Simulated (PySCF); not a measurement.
# BSi3H8Cl: energy and gradient calculation

System: BSi3H8Cl, SMILES [SiH3][SiH2][SiH2]BCl.
Method: HF/6-31G**, RHF (PySCF 2.14.0).

The geometry comes from this level: GFN2-xTB.

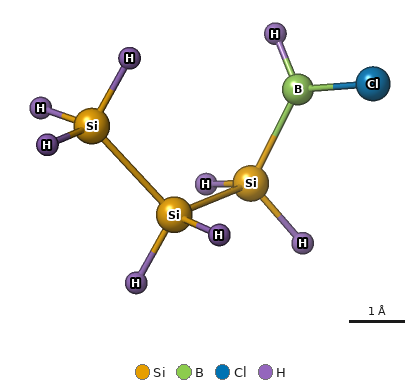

Fig. 1: The input geometry (ball-and-stick view, seen at a tilt).

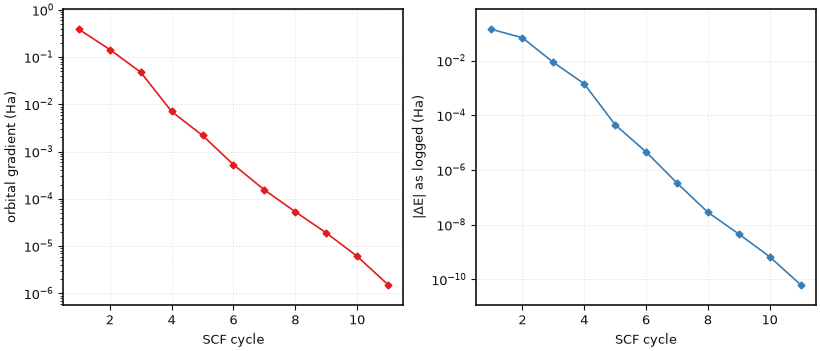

Fig. 2: Convergence of the self-consistent field: orbital gradient and size of the energy change against the SCF cycle. The residual falls at every step.

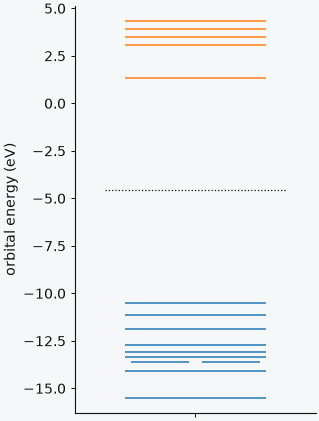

Fig. 3: Orbital energies near the frontier; the dotted line parts filled from empty levels, and levels within 0.02 eV of each other stand side by side. Highest filled −10.50 eV, lowest empty 1.34 eV, 11.84 eV apart.

The input that produced these results follows, with the program's output.

## The input (input.py)
```python
import pyscf.grad
from pyscf import gto

mol = gto.Mole()
mol.atom = '''
Si    -2.146578    -2.607841     2.706409
Si     1.744217    -1.151769     1.334846
Si     1.726718     0.950759    -2.557366
B     -0.853948     3.596376    -2.640779
Cl    -0.278527     6.469232    -1.309864
H     -3.979140    -0.530560     2.836101
H     -3.222815    -4.482959     0.977140
H     -2.128663    -3.779962     5.212904
H      3.581711    -3.234285     1.234105
H      2.818508     0.542144     3.264370
H      1.350852    -0.976951    -4.532829
H      4.291417     1.897852    -3.066213
H     -2.903753     3.307928    -3.458841
'''
mol.spin = 0
mol.verbose = 4
mol.max_memory = 1860
mol.unit = 'bohr'
mol.basis = '6-31g**'
mol.build()

mf = mol.RHF()
mf.conv_tol = 1e-10
mf.kernel()
if not mf.converged:
    mf = mf.newton().run(mf.mo_coeff, mf.mo_occ)

energy = mf.e_tot
print('E = %.10f Eh' % energy)
grad = mf.Gradients().kernel()
mf.analyze()
```

Launch command:
```bash
OMP_NUM_THREADS=1 python input.py
```

## Output
```
PySCF version 2.14.0

[INPUT] num. atoms = 13
[INPUT] num. electrons = 72
[INPUT] charge = 0
[INPUT] spin (= nelec alpha-beta = 2S) = 0
[INPUT] symmetry False subgroup None
[INPUT] Mole.unit = bohr
[INPUT] Symbol           X                Y                Z      unit          X                Y                Z       unit  Magmom
[INPUT]  1 Si    -1.135920159062  -1.380010026903   1.432169966229 AA   -2.146578000000  -2.607841000000   2.706409000000 Bohr   0.0
[INPUT]  2 Si     0.922999887299  -0.609489907044   0.706370083288 AA    1.744217000000  -1.151769000000   1.334846000000 Bohr   0.0
[INPUT]  3 Si     0.913739815285   0.503119995877  -1.353299807182 AA    1.726718000000   0.950759000000  -2.557366000000 Bohr   0.0
[INPUT]  4 B     -0.451889820911   1.903120221100  -1.397440065876 AA   -0.853948000000   3.596376000000  -2.640779000000 Bohr   0.0
[INPUT]  5 Cl    -0.147390141026   3.423370146554  -0.693150178205 AA   -0.278527000000   6.469232000000  -1.309864000000 Bohr   0.0
[INPUT]  6 H     -2.105670207060  -0.280760261026   1.500800017067 AA   -3.979140000000  -0.530560000000   2.836101000000 Bohr   0.0
[INPUT]  7 H     -1.705440253011  -2.372279740289   0.517080219878 AA   -3.222815000000  -4.482959000000   0.977140000000 Bohr   0.0
[INPUT]  8 H     -1.126439949329  -2.000269748544   2.758549999514 AA   -2.128663000000  -3.779962000000   5.212904000000 Bohr   0.0
[INPUT]  9 H      1.895359837301  -1.711509915620   0.653060241882 AA    3.581711000000  -3.234285000000   1.234105000000 Bohr   0.0
[INPUT] 10 H      1.491490202396   0.286890249837   1.727430212011 AA    2.818508000000   0.542144000000   3.264370000000 Bohr   0.0
[INPUT] 11 H      0.714840093726  -0.516980205386  -2.398669807797 AA    1.350852000000  -0.976951000000  -4.532829000000 Bohr   0.0
[INPUT] 12 H      2.270920078955   1.004300028099  -1.622570043427 AA    4.291417000000   1.897852000000  -3.066213000000 Bohr   0.0
[INPUT] 13 H     -1.536599913741   1.750480112964  -1.830339833396 AA   -2.903753000000   3.307928000000  -3.458841000000 Bohr   0.0

nuclear repulsion = 369.652927488845
number of shells = 62
number of NR pGTOs = 287
number of NR cGTOs = 126
basis = 6-31g**
ecp = {}

******** <class 'pyscf.scf.hf.RHF'> ********
method = RHF
initial guess = minao
damping factor = 0
level_shift factor = 0
DIIS = <class 'pyscf.scf.diis.CDIIS'>
diis_start_cycle = 1
diis_space = 8
diis_damp = 0
SCF conv_tol = 1e-10
SCF conv_tol_grad = None
SCF max_cycles = 50
direct_scf = True
direct_scf_tol = 1e-13
Set gradient conv threshold to 1e-05
Initial guess from minao.
init E= -1355.64449353988
  HOMO = -0.25903287983978  LUMO = -0.0149982382147731  gap/eV = 6.64052
cycle= 1 E= -1355.50537876776  delta_E= 0.139  |g|= 0.388  |ddm|= 2.88
  HOMO = -0.406674641650716  LUMO = 0.00435176481540234  gap/eV = 11.18460
cycle= 2 E= -1355.57392802547  delta_E= -0.0685  |g|= 0.145  |ddm|= 0.689
  HOMO = -0.377226757132929  LUMO = 0.0541694439992204  gap/eV = 11.73889
cycle= 3 E= -1355.58259696195  delta_E= -0.00867  |g|= 0.0479  |ddm|= 0.238
  HOMO = -0.382955526982816  LUMO = 0.0496011349556711  gap/eV = 11.77047
cycle= 4 E= -1355.58401800313  delta_E= -0.00142  |g|= 0.00707  |ddm|= 0.119
  HOMO = -0.385901873103631  LUMO = 0.0491635802919665  gap/eV = 11.83873
cycle= 5 E= -1355.58406349033  delta_E= -4.55e-05  |g|= 0.0022  |ddm|= 0.0233
  HOMO = -0.385664412987724  LUMO = 0.049257271042157  gap/eV = 11.83482
cycle= 6 E= -1355.58406811431  delta_E= -4.62e-06  |g|= 0.000531  |ddm|= 0.00766
  HOMO = -0.385727790716557  LUMO = 0.0493414291723604  gap/eV = 11.83884
cycle= 7 E= -1355.58406845216  delta_E= -3.38e-07  |g|= 0.000155  |ddm|= 0.00211
  HOMO = -0.385723366930628  LUMO = 0.0493431632253074  gap/eV = 11.83876
cycle= 8 E= -1355.58406848084  delta_E= -2.87e-08  |g|= 5.35e-05  |ddm|= 0.000517
  HOMO = -0.385723208347753  LUMO = 0.0493414779331625  gap/eV = 11.83871
cycle= 9 E= -1355.58406848546  delta_E= -4.62e-09  |g|= 1.91e-05  |ddm|= 0.000194
  HOMO = -0.385722270979398  LUMO = 0.0493410960358349  gap/eV = 11.83868
cycle= 10 E= -1355.58406848614  delta_E= -6.81e-10  |g|= 6.11e-06  |ddm|= 7.59e-05
  HOMO = -0.385722215797137  LUMO = 0.0493410303271045  gap/eV = 11.83867
cycle= 11 E= -1355.58406848621  delta_E= -6.48e-11  |g|= 1.53e-06  |ddm|= 2.7e-05
  HOMO = -0.38572206238844  LUMO = 0.049341013567437  gap/eV = 11.83867
Extra cycle  E= -1355.58406848621  delta_E= -4.55e-12  |g|= 7.78e-07  |ddm|= 3.57e-06
converged SCF energy = -1355.58406848621
E = -1355.5840684862 Eh

******** <class 'pyscf.grad.rhf.Gradients'> for <class 'pyscf.scf.hf.RHF'> ********
unit = Eh/Bohr
--------------- RHF gradients ---------------
         x                y                z
0 Si     0.0125865141     0.0033847253    -0.0024105232
1 Si    -0.0118461557    -0.0014819801    -0.0059927523
2 Si    -0.0195008755     0.0220759805     0.0075773604
3 B     0.0200077420     0.0066297447     0.0101507131
4 Cl    -0.0054691204    -0.0294548720    -0.0127221473
5 H     0.0018250815    -0.0062682312     0.0008217724
6 H    -0.0001105775     0.0038630904     0.0059145834
7 H    -0.0050313284     0.0016605121    -0.0055350892
8 H    -0.0005111084     0.0054391300     0.0034750297
9 H     0.0020240243    -0.0049383828    -0.0027776670
10 H     0.0052480751     0.0023144369     0.0021859900
11 H    -0.0027737850    -0.0050468465    -0.0030573982
12 H     0.0035515139     0.0018226925     0.0023701280
----------------------------------------------
**** SCF Summaries ****
Total Energy =                       -1355.584068486210526
Nuclear Repulsion Energy =             369.652927488845478
One-electron Energy =                -2613.501507093874352
Two-electron Energy =                  888.264511118818291
Two-electron Coulomb Energy =          983.845770802445827
DFT Exchange-Correlation Energy =      -95.581259683627536
HOMO-LUMO gap [eV] =                    11.838669302883940
**** MO energy ****
MO #1   energy= -104.827146440517  occ= 2
MO #2   energy= -68.7516232726137  occ= 2
MO #3   energy= -68.7486581458348  occ= 2
MO #4   energy= -68.7430828256819  occ= 2
MO #5   energy= -10.5693304922166  occ= 2
MO #6   energy= -8.03734726424199  occ= 2
MO #7   energy= -8.03542103800064  occ= 2
MO #8   energy= -8.03456306345375  occ= 2
MO #9   energy= -7.65536898808765  occ= 2
MO #10  energy= -6.11910525785826  occ= 2
MO #11  energy= -6.11718338770531  occ= 2
MO #12  energy= -6.11249813875485  occ= 2
MO #13  energy= -4.22434357039165  occ= 2
MO #14  energy= -4.22431622607161  occ= 2
MO #15  energy= -4.22403795399319  occ= 2
MO #16  energy= -4.22231446055385  occ= 2
MO #17  energy= -4.22205965033715  occ= 2
MO #18  energy= -4.22191952131309  occ= 2
MO #19  energy= -4.21764459870618  occ= 2
MO #20  energy= -4.21751732804062  occ= 2
MO #21  energy= -4.21716468049033  occ= 2
MO #22  energy= -1.13302317585494  occ= 2
MO #23  energy= -0.783615709519825 occ= 2
MO #24  energy= -0.739927593928138 occ= 2
MO #25  energy= -0.685464029474323 occ= 2
MO #26  energy= -0.646259075424074 occ= 2
MO #27  energy= -0.569191611724185 occ= 2
MO #28  energy= -0.516720178922768 occ= 2
MO #29  energy= -0.499914884883913 occ= 2
MO #30  energy= -0.499364441586256 occ= 2
MO #31  energy= -0.490724202169921 occ= 2
MO #32  energy= -0.480147378384542 occ= 2
MO #33  energy= -0.468009166174534 occ= 2
MO #34  energy= -0.43625268325337  occ= 2
MO #35  energy= -0.409260878225556 occ= 2
MO #36  energy= -0.38572206238844  occ= 2
MO #37  energy= 0.049341013567437  occ= 0
MO #38  energy= 0.113351920312416  occ= 0
MO #39  energy= 0.128145551106138  occ= 0
MO #40  energy= 0.143431653711988  occ= 0
MO #41  energy= 0.158975502081125  occ= 0
MO #42  energy= 0.169402859223078  occ= 0
MO #43  energy= 0.209498656632208  occ= 0
MO #44  energy= 0.21729711416358   occ= 0
MO #45  energy= 0.249583295191916  occ= 0
MO #46  energy= 0.254505037324828  occ= 0
MO #47  energy= 0.292417858086231  occ= 0
MO #48  energy= 0.302821446618071  occ= 0
MO #49  energy= 0.309143827337262  occ= 0
MO #50  energy= 0.319166158272489  occ= 0
MO #51  energy= 0.344043499418496  occ= 0
MO #52  energy= 0.379441785947411  occ= 0
MO #53  energy= 0.381645894845668  occ= 0
MO #54  energy= 0.406615697787324  occ= 0
MO #55  energy= 0.40977426749042   occ= 0
MO #56  energy= 0.431697619529789  occ= 0
MO #57  energy= 0.443434590166861  occ= 0
MO #58  energy= 0.459174100948248  occ= 0
MO #59  energy= 0.489423407132305  occ= 0
MO #60  energy= 0.528932219118469  occ= 0
MO #61  energy= 0.563835697150912  occ= 0
MO #62  energy= 0.593425917090093  occ= 0
MO #63  energy= 0.61129898929007   occ= 0
MO #64  energy= 0.637999164653627  occ= 0
MO #65  energy= 0.654941650697936  occ= 0
MO #66  energy= 0.672459562866774  occ= 0
MO #67  energy= 0.703336944893932  occ= 0
MO #68  energy= 0.72255373194974   occ= 0
MO #69  energy= 0.756315605657715  occ= 0
MO #70  energy= 0.806798883293232  occ= 0
MO #71  energy= 0.825506328141468  occ= 0
MO #72  energy= 0.840504514360951  occ= 0
MO #73  energy= 0.843138409864841  occ= 0
MO #74  energy= 0.872522211175141  occ= 0
MO #75  energy= 0.876330568158853  occ= 0
MO #76  energy= 0.895055986212816  occ= 0
MO #77  energy= 0.908863744788032  occ= 0
MO #78  energy= 0.913009968982288  occ= 0
MO #79  energy= 0.93736903281547   occ= 0
MO #80  energy= 0.959420550125947  occ= 0
MO #81  energy= 0.972909188089738  occ= 0
MO #82  energy= 1.01823970675058   occ= 0
MO #83  energy= 1.05012759103063   occ= 0
MO #84  energy= 1.09316115886885   occ= 0
MO #85  energy= 1.11435933661099   occ= 0
MO #86  energy= 1.12964233969893   occ= 0
MO #87  energy= 1.1439710953849    occ= 0
MO #88  energy= 1.19642886462301   occ= 0
MO #89  energy= 1.3023024784134    occ= 0
MO #90  energy= 1.35489731809213   occ= 0
MO #91  energy= 1.40040213533503   occ= 0
MO #92  energy= 1.43218578759883   occ= 0
MO #93  energy= 1.44477522394444   occ= 0
MO #94  energy= 1.46729379599034   occ= 0
MO #95  energy= 1.47203478252478   occ= 0
MO #96  energy= 1.48548993481259   occ= 0
MO #97  energy= 1.49988504025565   occ= 0
MO #98  energy= 1.55262576865103   occ= 0
MO #99  energy= 1.74022953044675   occ= 0
MO #100 energy= 1.94494860144772   occ= 0
MO #101 energy= 2.00318346911994   occ= 0
MO #102 energy= 2.15738260289699   occ= 0
MO #103 energy= 2.27374553855835   occ= 0
MO #104 energy= 2.32858355059964   occ= 0
MO #105 energy= 2.3464893217188    occ= 0
MO #106 energy= 2.35934554090026   occ= 0
MO #107 energy= 2.36446479647141   occ= 0
MO #108 energy= 2.40641104641655   occ= 0
MO #109 energy= 2.43114251164761   occ= 0
MO #110 energy= 2.46069283363006   occ= 0
MO #111 energy= 2.48174057763323   occ= 0
MO #112 energy= 2.51367221791891   occ= 0
MO #113 energy= 2.5284535794367    occ= 0
MO #114 energy= 2.53776962451485   occ= 0
MO #115 energy= 2.54582403503752   occ= 0
MO #116 energy= 2.55279553338179   occ= 0
MO #117 energy= 2.63865056368736   occ= 0
MO #118 energy= 2.73357207828266   occ= 0
MO #119 energy= 2.87043915913473   occ= 0
MO #120 energy= 2.94224419094174   occ= 0
MO #121 energy= 2.96938590580681   occ= 0
MO #122 energy= 3.1104382527526    occ= 0
MO #123 energy= 3.11890514079856   occ= 0
MO #124 energy= 3.1264692120092    occ= 0
MO #125 energy= 3.12759667871591   occ= 0
MO #126 energy= 3.46689079288695   occ= 0
 ** Mulliken pop on meta-lowdin orthogonal AOs  **
 ** Mulliken pop  **
pop of  0 Si 1s           2.00000
pop of  0 Si 2s           1.99995
pop of  0 Si 3s           1.05768
pop of  0 Si 4s           0.00436
pop of  0 Si 2px          1.99999
pop of  0 Si 2py          1.99999
pop of  0 Si 2pz          1.99999
pop of  0 Si 3px          0.86560
pop of  0 Si 3py          0.81663
pop of  0 Si 3pz          0.82200
pop of  0 Si 4px          0.01317
pop of  0 Si 4py          0.01139
pop of  0 Si 4pz          0.01120
pop of  0 Si 3dxy         0.01184
pop of  0 Si 3dyz         0.01109
pop of  0 Si 3dz^2        0.00995
pop of  0 Si 3dxz         0.00441
pop of  0 Si 3dx2-y2      0.00520
pop of  1 Si 1s           2.00000
pop of  1 Si 2s           1.99996
pop of  1 Si 3s           1.08175
pop of  1 Si 4s           0.00285
pop of  1 Si 2px          1.99999
pop of  1 Si 2py          1.99999
pop of  1 Si 2pz          1.99999
pop of  1 Si 3px          0.89630
pop of  1 Si 3py          0.85006
pop of  1 Si 3pz          0.88715
pop of  1 Si 4px          0.01012
pop of  1 Si 4py          0.00861
pop of  1 Si 4pz          0.00940
pop of  1 Si 3dxy         0.01158
pop of  1 Si 3dyz         0.01140
pop of  1 Si 3dz^2        0.00848
pop of  1 Si 3dxz         0.00385
pop of  1 Si 3dx2-y2      0.00557
pop of  2 Si 1s           2.00000
pop of  2 Si 2s           1.99995
pop of  2 Si 3s           1.03310
pop of  2 Si 4s           0.00445
pop of  2 Si 2px          1.99999
pop of  2 Si 2py          1.99999
pop of  2 Si 2pz          1.99999
pop of  2 Si 3px          0.82311
pop of  2 Si 3py          0.82527
pop of  2 Si 3pz          0.88150
pop of  2 Si 4px          0.01160
pop of  2 Si 4py          0.01146
pop of  2 Si 4pz          0.00890
pop of  2 Si 3dxy         0.01050
pop of  2 Si 3dyz         0.01133
pop of  2 Si 3dz^2        0.00902
pop of  2 Si 3dxz         0.00120
pop of  2 Si 3dx2-y2      0.00593
pop of  3 B 1s            1.99992
pop of  3 B 2s            0.93478
pop of  3 B 3s            0.00729
pop of  3 B 2px           0.99939
pop of  3 B 2py           0.77621
pop of  3 B 2pz           0.34053
pop of  3 B 3px           0.00633
pop of  3 B 3py           0.01214
pop of  3 B 3pz           0.00335
pop of  3 B 3dxy          0.00398
pop of  3 B 3dyz          0.00299
pop of  3 B 3dz^2         0.00230
pop of  3 B 3dxz          0.00109
pop of  3 B 3dx2-y2       0.00358
pop of  4 Cl 1s           2.00000
pop of  4 Cl 2s           1.99998
pop of  4 Cl 3s           1.77940
pop of  4 Cl 4s           0.00515
pop of  4 Cl 2px          2.00000
pop of  4 Cl 2py          1.99999
pop of  4 Cl 2pz          2.00000
pop of  4 Cl 3px          1.93213
pop of  4 Cl 3py          1.55139
pop of  4 Cl 3pz          1.76115
pop of  4 Cl 4px          0.00462
pop of  4 Cl 4py          0.00589
pop of  4 Cl 4pz          0.00161
pop of  4 Cl 3dxy         0.00183
pop of  4 Cl 3dyz         0.00498
pop of  4 Cl 3dz^2        0.00140
pop of  4 Cl 3dxz         0.00033
pop of  4 Cl 3dx2-y2      0.00499
pop of  5 H 1s            1.11900
pop of  5 H 2s            0.00131
pop of  5 H 2px           0.00146
pop of  5 H 2py           0.00159
pop of  5 H 2pz           0.00003
pop of  6 H 1s            1.11519
pop of  6 H 2s            0.00135
pop of  6 H 2px           0.00055
pop of  6 H 2py           0.00145
pop of  6 H 2pz           0.00113
pop of  7 H 1s            1.10729
pop of  7 H 2s            0.00125
pop of  7 H 2px           0.00003
pop of  7 H 2py           0.00058
pop of  7 H 2pz           0.00251
pop of  8 H 1s            1.10163
pop of  8 H 2s            0.00136
pop of  8 H 2px           0.00130
pop of  8 H 2py           0.00146
pop of  8 H 2pz           0.00002
pop of  9 H 1s            1.10584
pop of  9 H 2s            0.00147
pop of  9 H 2px           0.00050
pop of  9 H 2py           0.00095
pop of  9 H 2pz           0.00133
pop of  10 H 1s           1.11415
pop of  10 H 2s           0.00137
pop of  10 H 2px          0.00006
pop of  10 H 2py          0.00130
pop of  10 H 2pz          0.00146
pop of  11 H 1s           1.10239
pop of  11 H 2s           0.00130
pop of  11 H 2px          0.00238
pop of  11 H 2py          0.00031
pop of  11 H 2pz          0.00014
pop of  12 H 1s           0.98023
pop of  12 H 2s           0.00499
pop of  12 H 2px          0.00145
pop of  12 H 2py          0.00013
pop of  12 H 2pz          0.00025
 ** Mulliken atomic charges  **
charge of    0Si =      0.35556
charge of    1Si =      0.21295
charge of    2Si =      0.36271
charge of    3B =     -0.09388
charge of    4Cl =     -0.05483
charge of    5H =     -0.12340
charge of    6H =     -0.11967
charge of    7H =     -0.11166
charge of    8H =     -0.10577
charge of    9H =     -0.11010
charge of   10H =     -0.11833
charge of   11H =     -0.10652
charge of   12H =      0.01295
Dipole moment(X, Y, Z, Debye): -0.20418, -0.49864, -0.46447
```

## Results in brief

| quantity | value |
| --- | --- |
| outcome | converged |
| total energy | −1355.584068 hartree |
| basis functions | 126 |
| largest force | 1.674 eV/Å |
| HOMO | −10.50 eV |
| LUMO | 1.34 eV |
| dipole moment | 0.71 D |
| hardware | 1 thread of Intel Xeon @ 2.70GHz, 189 GiB of memory available, shared host |
| wall time | 68 s |
| peak memory | 0.36 GiB |
